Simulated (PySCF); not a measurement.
# Solver options tried on STa2

Aim: find out which solver settings change the answer for STa2.

The runs use PySCF 2.14.0; method and basis as typed in the scripts.

1 further run of the same task is left out (for a known fault of the program).

### Step 1. The starting structure

STa2: 3 atoms, charge 0, spin multiplicity 1.

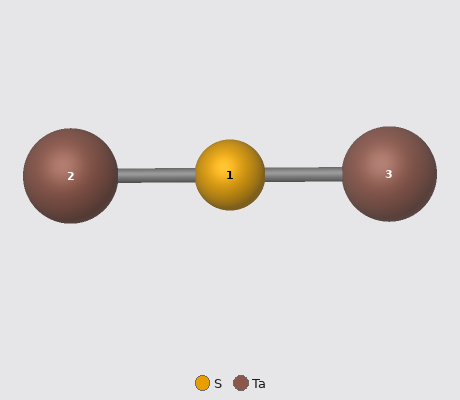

Start geometry, drawn with sulfur amber, tantalum brown; atoms are numbered from 1 in the order of the file.

### Step 2. Base script

The input, input.py:

```python
from pyscf import gto, scf, mcscf

mol = gto.M(
    atom='S 0 0 0; Ta 0 0 2.21; Ta 0 0 -2.21',
    basis='crenbl',
    ecp={'S': 'crenbl', 'Ta': 'crenbl'},
    charge=0,
    spin=0,
    verbose=4,
)
mf = scf.RHF(mol)
mf.kernel()
mc = mcscf.CASCI(mf, 6, 6)
mc.kernel()
mc.analyze()
mf.dip_moment()
print('orbital energies (hartree):', mf.mo_energy[..., max(0, mol.nelec[1]-3):mol.nelec[0]+3].round(4))
```

On the command line:

```console
$ OMP_NUM_THREADS=1 python input.py
```

Its log is not repeated here.

Base result: E(SCF) = -123.902053 Eh, 11 cycles, E(CAS) − E(SCF) = -0.11650 Eh, μ = 0.00 D (of the SCF density).

### Step 3. Damping 0.5

Run 1 changes damping: none → 0.5.

Edit input.py of step 2 so:

```diff
@@ -11,2 +11,4 @@
 mf = scf.RHF(mol)
+mf.damp = 0.5
+mf.diis_start_cycle = 8
 mf.kernel()
```

On the command line:

```console
$ OMP_NUM_THREADS=1 python input.py
```

The log of the run:

```text
[lines on the frontier levels of each cycle are left out]
PySCF version 2.14.0

[INPUT] verbose = 4
[INPUT] num. atoms = 3
[INPUT] num. electrons = 32
[INPUT] charge = 0
[INPUT] spin (= nelec alpha-beta = 2S) = 0
[INPUT] symmetry False subgroup None
[INPUT] Mole.unit = angstrom
[INPUT] Symbol           X                Y                Z      unit          X                Y                Z       unit  Magmom
[INPUT]  1 S      0.000000000000   0.000000000000   0.000000000000 AA    0.000000000000   0.000000000000   0.000000000000 Bohr   0.0
[INPUT]  2 Ta     0.000000000000   0.000000000000   2.210000000000 AA    0.000000000000   0.000000000000   4.176294735289 Bohr   0.0
[INPUT]  3 Ta     0.000000000000   0.000000000000  -2.210000000000 AA    0.000000000000   0.000000000000  -4.176294735289 Bohr   0.0

nuclear repulsion = 57.5869317765882
number of shells = 36
number of NR pGTOs = 96
number of NR cGTOs = 96
basis = crenbl
ecp = {'S': 'crenbl', 'Ta': 'crenbl'}

******** <class 'pyscf.scf.hf.RHF'> ********
method = RHF
initial guess = minao
damping factor = 0.5
level_shift factor = 0
DIIS = <class 'pyscf.scf.diis.CDIIS'>
diis_start_cycle = 8
diis_space = 8
diis_damp = 0
SCF conv_tol = 1e-09
SCF conv_tol_grad = None
SCF max_cycles = 50
direct_scf = True
direct_scf_tol = 1e-13
Set gradient conv threshold to 3.16228e-05
Initial guess from minao.
init E= -82.544631475524
cycle= 1 E= -123.778851493392  delta_E= -41.2  |g|= 1.47  |ddm|= 35.1
cycle= 2 E= -123.869277240378  delta_E= -0.0904  |g|= 0.755  |ddm|= 0.959
cycle= 3 E= -123.891089976774  delta_E= -0.0218  |g|= 0.394  |ddm|= 0.442
cycle= 4 E= -123.897821243842  delta_E= -0.00673  |g|= 0.207  |ddm|= 0.216
cycle= 5 E= -123.900211230049  delta_E= -0.00239  |g|= 0.11  |ddm|= 0.113
cycle= 6 E= -123.901166407256  delta_E= -0.000955  |g|= 0.0596  |ddm|= 0.0641
cycle= 7 E= -123.901590191611  delta_E= -0.000424  |g|= 0.0332  |ddm|= 0.0392
cycle= 8 E= -123.901930542082  delta_E= -0.00034  |g|= 0.00814  |ddm|= 0.0517
cycle= 9 E= -123.902008503289  delta_E= -7.8e-05  |g|= 0.00423  |ddm|= 0.0259
cycle= 10 E= -123.902045843081  delta_E= -3.73e-05  |g|= 0.00135  |ddm|= 0.0336
cycle= 11 E= -123.902051618481  delta_E= -5.78e-06  |g|= 0.000707  |ddm|= 0.0174
cycle= 12 E= -123.902053059404  delta_E= -1.44e-06  |g|= 0.000378  |ddm|= 0.00952
cycle= 13 E= -123.902053317347  delta_E= -2.58e-07  |g|= 6.87e-05  |ddm|= 0.00514
cycle= 14 E= -123.902053322202  delta_E= -4.85e-09  |g|= 1.57e-05  |ddm|= 0.000619
cycle= 15 E= -123.902053322392  delta_E= -1.91e-10  |g|= 4.03e-06  |ddm|= 0.000104
Extra cycle  E= -123.902053322409  delta_E= -1.66e-11  |g|= 1.78e-06  |ddm|= 1.6e-05
converged SCF energy = -123.902053322409

******** <class 'pyscf.mcscf.casci.CASCI'> ********
CAS (3e+3e, 6o), ncore = 13, nvir = 77
natorb = False
canonicalization = True
sorting_mo_energy = False
******** <class 'pyscf.fci.direct_spin1.FCISolver'> ********
max. cycles = 200
conv_tol = 1e-08
davidson only = False
linear dependence = 1e-12
level shift = 0.001
max iter space = 12
nroots = 1
pspace_size = 400
spin = None
Density matrix diagonal elements [1.98765491 1.66360964 1.66360964 0.33665899 0.33665899 0.01180782]
CASCI converged
CASCI E = -124.018557924064  E(CI) = -4.84166980701710  S^2 = 0.0000000
Natural occ [1.98765491 1.66360964 1.66360964 0.33665899 0.33665899 0.01180782]
Natural orbital (expansion on meta-Lowdin AOs) in CAS space

WARN: Weak orthogonality for localized orbitals 1.7222665467260971e-09

               #1        #2        #3        #4        #5
0 S 3s           0.00000  -0.00000  -0.00000   0.00000  -0.00000
0 S 4s          -0.00000   0.00000   0.00000  -0.00000   0.00000
0 S 5s           0.00000  -0.00000  -0.00000  -0.00000  -0.00000
0 S 6s           0.00000  -0.00000  -0.00000   0.00000   0.00000
0 S 3px         -0.00000   0.00000   0.00000  -0.08819   0.03263
0 S 3py          0.05044  -0.00000   0.00000   0.00000  -0.00000
0 S 3pz          0.00000  -0.00000   0.00000   0.12074   0.32631
0 S 4px          0.00000  -0.00000  -0.00000   0.40966  -0.15158
0 S 4py          0.25305  -0.00000   0.00000   0.00000  -0.00000
0 S 4pz          0.00000  -0.00000   0.00000   0.03163   0.08549
0 S 5px          0.00000  -0.00000  -0.00000  -0.05745   0.02126
0 S 5py         -0.02361   0.00000  -0.00000   0.00000  -0.00000
0 S 5pz         -0.00000   0.00000  -0.00000  -0.02181  -0.05896
0 S 6px         -0.00000   0.00000   0.00000   0.00830  -0.00307
0 S 6py          0.00876   0.00000  -0.00000   0.00000  -0.00000
0 S 6pz          0.00000  -0.00000   0.00000   0.00202   0.00547
1 Ta 5s          0.01208  -0.00000  -0.00000   0.00000   0.00000
1 Ta 6s          0.60650  -0.00000  -0.00000   0.00000  -0.00000
1 Ta 7s         -0.00522  -0.00000  -0.00000  -0.00000  -0.00000
1 Ta 8s         -0.03155  -0.00000  -0.00000  -0.00000  -0.00000
1 Ta 9s         -0.03935  -0.00000  -0.00000  -0.00000  -0.00000
1 Ta 5px        -0.00000   0.00350  -0.00108   0.00048   0.00129
1 Ta 5py         0.00000   0.00108   0.00350   0.00129  -0.00048
1 Ta 5pz        -0.00204  -0.00000  -0.00000  -0.00000  -0.00000
1 Ta 6px         0.00000   0.00183  -0.00057  -0.00897  -0.02425
1 Ta 6py         0.00000   0.00008   0.00026  -0.02663   0.00985
1 Ta 6pz        -0.01241  -0.00000  -0.00000  -0.00000   0.00000
1 Ta 7px        -0.00000  -0.00002   0.00001  -0.00924  -0.02497
1 Ta 7py        -0.00000   0.00046   0.00147  -0.01228   0.00454
1 Ta 7pz        -0.02918   0.00000  -0.00000  -0.00000   0.00000
1 Ta 8px        -0.00000   0.04504  -0.01393  -0.07297  -0.19722
1 Ta 8py         0.00000   0.01239   0.04007  -0.24369   0.09017
1 Ta 8pz        -0.07335   0.00000   0.00000  -0.00000   0.00000
1 Ta 9px        -0.00000   0.00313  -0.00097   0.00578   0.01562
1 Ta 9py        -0.00000   0.00175   0.00567   0.02908  -0.01076
1 Ta 9pz        -0.00933  -0.00000  -0.00000   0.00000  -0.00000
1 Ta 5dxy       -0.10030   0.00000   0.00000   0.00000  -0.00000
1 Ta 5dyz       -0.00000  -0.24767   0.07661  -0.07232  -0.19545
1 Ta 5dz^2       0.00000   0.00000   0.00000   0.00000   0.00000
1 Ta 5dxz        0.00000  -0.00000   0.00000  -0.00000  -0.00000
1 Ta 5dx2-y2     0.00000   0.09449   0.30549   0.24717  -0.09146
1 Ta 6dxy        0.02417   0.00000  -0.00000   0.00000  -0.00000
1 Ta 6dyz        0.00000  -0.06042   0.01869  -0.02500  -0.06757
1 Ta 6dz^2       0.00000  -0.00000   0.00000  -0.00000  -0.00000
1 Ta 6dxz        0.00000  -0.00000   0.00000  -0.00000  -0.00000
1 Ta 6dx2-y2     0.00000   0.16701   0.53995   0.44163  -0.16341
1 Ta 7dxy        0.28031  -0.00000  -0.00000  -0.00000   0.00000
1 Ta 7dyz       -0.00000  -0.61078   0.18892  -0.19781  -0.53460
1 Ta 7dz^2       0.00000   0.00000   0.00000   0.00000  -0.00000
[... 336 lines left out ...]
pop of  2 Ta 5px          0.01028
pop of  2 Ta 5py          0.01028
pop of  2 Ta 5pz          0.01181
pop of  2 Ta 6px          0.15965
pop of  2 Ta 6py          0.15979
pop of  2 Ta 6pz          0.16360
pop of  2 Ta 7px          1.81958
pop of  2 Ta 7py          1.82176
pop of  2 Ta 7pz          1.72746
pop of  2 Ta 8px          0.02111
pop of  2 Ta 8py          0.06305
pop of  2 Ta 8pz          0.15396
pop of  2 Ta 9px          0.00349
pop of  2 Ta 9py          0.00468
pop of  2 Ta 9pz          0.00577
pop of  2 Ta 5dxy         0.06153
pop of  2 Ta 5dyz         0.15212
pop of  2 Ta 5dz^2        0.00034
pop of  2 Ta 5dxz         0.00014
pop of  2 Ta 5dx2-y2      0.23956
pop of  2 Ta 6dxy         0.00471
pop of  2 Ta 6dyz         0.00980
pop of  2 Ta 6dz^2        0.00032
pop of  2 Ta 6dxz         0.00087
pop of  2 Ta 6dx2-y2      0.81656
pop of  2 Ta 7dxy         0.44393
pop of  2 Ta 7dyz         0.91878
pop of  2 Ta 7dz^2        0.00317
pop of  2 Ta 7dxz         0.00017
pop of  2 Ta 7dx2-y2      0.15545
pop of  2 Ta 8dxy         0.01026
pop of  2 Ta 8dyz         0.03549
pop of  2 Ta 8dz^2        0.00088
pop of  2 Ta 8dxz         0.00001
pop of  2 Ta 8dx2-y2      0.06282
 ** Mulliken atomic charges  **
charge of    0S =     -0.23144
charge of    1Ta =      0.11572
charge of    2Ta =      0.11572
Mulliken spin population analysis on meta-Lowdin AOs:

WARN: Weak orthogonality for localized orbitals 1.7222665467260971e-09

 ** Mulliken pop on meta-lowdin orthogonal AOs  **
 ** Mulliken pop  **
pop of  0 S 3s            0.00000
pop of  0 S 4s           -0.00000
pop of  0 S 5s           -0.00000
pop of  0 S 6s            0.00000
pop of  0 S 3px           0.00000
pop of  0 S 3py           0.00000
pop of  0 S 3pz          -0.00000
pop of  0 S 4px           0.00000
pop of  0 S 4py           0.00000
pop of  0 S 4pz           0.00000
pop of  0 S 5px           0.00000
pop of  0 S 5py          -0.00000
pop of  0 S 5pz           0.00000
pop of  0 S 6px           0.00000
pop of  0 S 6py           0.00000
pop of  0 S 6pz           0.00000
pop of  1 Ta 5s           0.00000
pop of  1 Ta 6s           0.00000
pop of  1 Ta 7s           0.00000
pop of  1 Ta 8s           0.00000
pop of  1 Ta 9s           0.00000
pop of  1 Ta 5px          0.00000
pop of  1 Ta 5py          0.00000
pop of  1 Ta 5pz         -0.00000
pop of  1 Ta 6px         -0.00000
pop of  1 Ta 6py         -0.00000
pop of  1 Ta 6pz          0.00000
pop of  1 Ta 7px         -0.00000
pop of  1 Ta 7py         -0.00000
pop of  1 Ta 7pz          0.00000
pop of  1 Ta 8px          0.00000
pop of  1 Ta 8py          0.00000
pop of  1 Ta 8pz         -0.00000
pop of  1 Ta 9px         -0.00000
pop of  1 Ta 9py         -0.00000
pop of  1 Ta 9pz         -0.00000
pop of  1 Ta 5dxy        -0.00000
pop of  1 Ta 5dyz        -0.00000
pop of  1 Ta 5dz^2        0.00000
pop of  1 Ta 5dxz         0.00000
pop of  1 Ta 5dx2-y2     -0.00000
pop of  1 Ta 6dxy         0.00000
pop of  1 Ta 6dyz        -0.00000
pop of  1 Ta 6dz^2        0.00000
pop of  1 Ta 6dxz         0.00000
pop of  1 Ta 6dx2-y2     -0.00000
pop of  1 Ta 7dxy        -0.00000
pop of  1 Ta 7dyz        -0.00000
pop of  1 Ta 7dz^2        0.00000
pop of  1 Ta 7dxz         0.00000
pop of  1 Ta 7dx2-y2     -0.00000
pop of  1 Ta 8dxy         0.00000
pop of  1 Ta 8dyz        -0.00000
pop of  1 Ta 8dz^2        0.00000
pop of  1 Ta 8dxz         0.00000
pop of  1 Ta 8dx2-y2     -0.00000
pop of  2 Ta 5s          -0.00000
pop of  2 Ta 6s           0.00000
pop of  2 Ta 7s          -0.00000
pop of  2 Ta 8s          -0.00000
pop of  2 Ta 9s          -0.00000
pop of  2 Ta 5px          0.00000
pop of  2 Ta 5py          0.00000
pop of  2 Ta 5pz         -0.00000
pop of  2 Ta 6px          0.00000
pop of  2 Ta 6py          0.00000
pop of  2 Ta 6pz          0.00000
pop of  2 Ta 7px         -0.00000
pop of  2 Ta 7py          0.00000
pop of  2 Ta 7pz          0.00000
pop of  2 Ta 8px         -0.00000
pop of  2 Ta 8py         -0.00000
pop of  2 Ta 8pz         -0.00000
pop of  2 Ta 9px          0.00000
pop of  2 Ta 9py          0.00000
pop of  2 Ta 9pz         -0.00000
pop of  2 Ta 5dxy        -0.00000
pop of  2 Ta 5dyz         0.00000
pop of  2 Ta 5dz^2        0.00000
pop of  2 Ta 5dxz         0.00000
pop of  2 Ta 5dx2-y2      0.00000
pop of  2 Ta 6dxy         0.00000
pop of  2 Ta 6dyz         0.00000
pop of  2 Ta 6dz^2        0.00000
pop of  2 Ta 6dxz         0.00000
pop of  2 Ta 6dx2-y2      0.00000
pop of  2 Ta 7dxy        -0.00000
pop of  2 Ta 7dyz         0.00000
pop of  2 Ta 7dz^2        0.00000
pop of  2 Ta 7dxz         0.00000
pop of  2 Ta 7dx2-y2      0.00000
pop of  2 Ta 8dxy         0.00000
pop of  2 Ta 8dyz         0.00000
pop of  2 Ta 8dz^2        0.00000
pop of  2 Ta 8dxz         0.00000
pop of  2 Ta 8dx2-y2      0.00000
 ** Mulliken atomic charges  **
charge of    0S =      6.00000
charge of    1Ta =     13.00000
charge of    2Ta =     13.00000
spop of 0 S 3s          0.00000
spop of 0 S 4s         -0.00000
spop of 0 S 5s         -0.00000
spop of 0 S 6s          0.00000
spop of 0 S 3px         0.00000
spop of 0 S 3py         0.00000
spop of 0 S 3pz        -0.00000
spop of 0 S 4px         0.00000
spop of 0 S 4py         0.00000
spop of 0 S 4pz         0.00000
spop of 0 S 5px         0.00000
spop of 0 S 5py        -0.00000
spop of 0 S 5pz         0.00000
spop of 0 S 6px         0.00000
spop of 0 S 6py         0.00000
spop of 0 S 6pz         0.00000
spop of 1 Ta 5s         0.00000
spop of 1 Ta 6s         0.00000
spop of 1 Ta 7s         0.00000
spop of 1 Ta 8s         0.00000
spop of 1 Ta 9s         0.00000
spop of 1 Ta 5px        0.00000
spop of 1 Ta 5py        0.00000
spop of 1 Ta 5pz       -0.00000
spop of 1 Ta 6px       -0.00000
spop of 1 Ta 6py       -0.00000
spop of 1 Ta 6pz        0.00000
spop of 1 Ta 7px       -0.00000
spop of 1 Ta 7py       -0.00000
spop of 1 Ta 7pz        0.00000
spop of 1 Ta 8px        0.00000
spop of 1 Ta 8py        0.00000
spop of 1 Ta 8pz       -0.00000
spop of 1 Ta 9px       -0.00000
spop of 1 Ta 9py       -0.00000
spop of 1 Ta 9pz       -0.00000
spop of 1 Ta 5dxy      -0.00000
spop of 1 Ta 5dyz      -0.00000
spop of 1 Ta 5dz^2      0.00000
spop of 1 Ta 5dxz       0.00000
spop of 1 Ta 5dx2-y2   -0.00000
spop of 1 Ta 6dxy       0.00000
spop of 1 Ta 6dyz      -0.00000
spop of 1 Ta 6dz^2      0.00000
spop of 1 Ta 6dxz       0.00000
spop of 1 Ta 6dx2-y2   -0.00000
spop of 1 Ta 7dxy      -0.00000
spop of 1 Ta 7dyz      -0.00000
spop of 1 Ta 7dz^2      0.00000
spop of 1 Ta 7dxz       0.00000
spop of 1 Ta 7dx2-y2   -0.00000
spop of 1 Ta 8dxy       0.00000
spop of 1 Ta 8dyz      -0.00000
spop of 1 Ta 8dz^2      0.00000
spop of 1 Ta 8dxz       0.00000
spop of 1 Ta 8dx2-y2   -0.00000
spop of 2 Ta 5s        -0.00000
spop of 2 Ta 6s         0.00000
spop of 2 Ta 7s        -0.00000
spop of 2 Ta 8s        -0.00000
spop of 2 Ta 9s        -0.00000
spop of 2 Ta 5px        0.00000
spop of 2 Ta 5py        0.00000
spop of 2 Ta 5pz       -0.00000
spop of 2 Ta 6px        0.00000
spop of 2 Ta 6py        0.00000
spop of 2 Ta 6pz        0.00000
spop of 2 Ta 7px       -0.00000
spop of 2 Ta 7py        0.00000
spop of 2 Ta 7pz        0.00000
spop of 2 Ta 8px       -0.00000
spop of 2 Ta 8py       -0.00000
spop of 2 Ta 8pz       -0.00000
spop of 2 Ta 9px        0.00000
spop of 2 Ta 9py        0.00000
spop of 2 Ta 9pz       -0.00000
spop of 2 Ta 5dxy      -0.00000
spop of 2 Ta 5dyz       0.00000
spop of 2 Ta 5dz^2      0.00000
spop of 2 Ta 5dxz       0.00000
spop of 2 Ta 5dx2-y2    0.00000
spop of 2 Ta 6dxy       0.00000
spop of 2 Ta 6dyz       0.00000
spop of 2 Ta 6dz^2      0.00000
spop of 2 Ta 6dxz       0.00000
spop of 2 Ta 6dx2-y2    0.00000
spop of 2 Ta 7dxy      -0.00000
spop of 2 Ta 7dyz       0.00000
spop of 2 Ta 7dz^2      0.00000
spop of 2 Ta 7dxz       0.00000
spop of 2 Ta 7dx2-y2    0.00000
spop of 2 Ta 8dxy       0.00000
spop of 2 Ta 8dyz       0.00000
spop of 2 Ta 8dz^2      0.00000
spop of 2 Ta 8dxz       0.00000
spop of 2 Ta 8dx2-y2    0.00000
Mulliken atomic spins:
spin of  0S =      0.00000
spin of  1Ta =     -0.00000
spin of  2Ta =      0.00000
Dipole moment(X, Y, Z, Debye):  0.00000,  0.00000,  0.00000
orbital energies (hartree): [-0.2459 -0.1934 -0.1934  0.0314  0.0314  0.0631]
```

Wall time 3.2 s (1 thread of Intel Xeon Platinum 8375C at 2.90GHz, shared host).

Result: E(SCF) = -123.902053 Eh (no change), 15 cycles, E(CAS) − E(SCF) = -0.11650 Eh, μ = 0.00 D (of the SCF density).

The script also starts DIIS later, which adds to the count of cycles.

Natural occupations of the active orbitals: 1.99, 1.66, 1.66, 0.34, 0.34, 0.01. 4 lie more than 0.1 from a whole number, so several configurations matter.

(Continued in part 2 of 2.)
